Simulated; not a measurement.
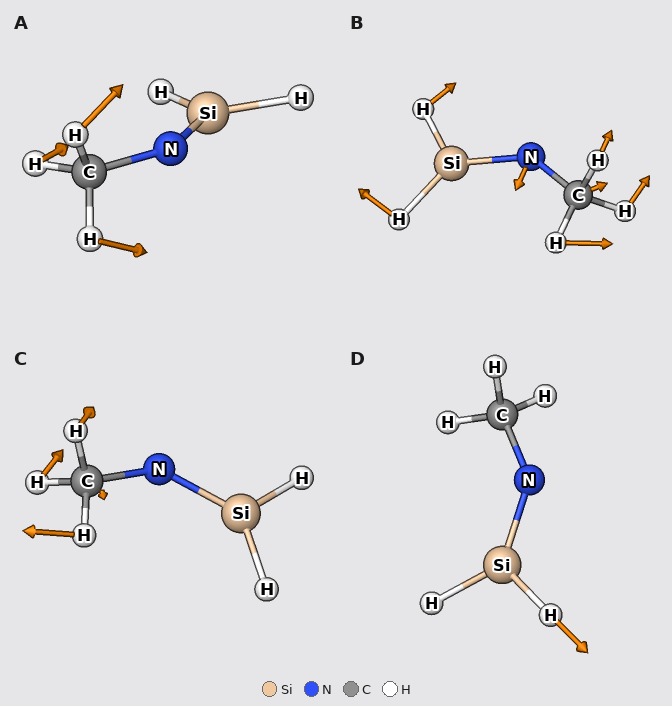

4 normal modes of one molecule or complex, as arrows. Harmonic vibrations computed with RKS PBE0-D4/def2-TZVP at a stationary point of the same level.

Match the panels to the wavenumbers 165 cm⁻¹, 1140 cm⁻¹, 1442 cm⁻¹, 2284 cm⁻¹.

Answer. A: 1442 cm⁻¹, angle bending
B: 165 cm⁻¹
C: 1140 cm⁻¹, H–C–N bending
D: 2284 cm⁻¹, Si–H stretching

Time and hardware: the PBE0-D4/def2-TZVP vibrational analysis behind this (8 atoms in its input) took 99 s of wall time on 4 threads of AMD EPYC. The host was shared with other jobs. The program was a development build.
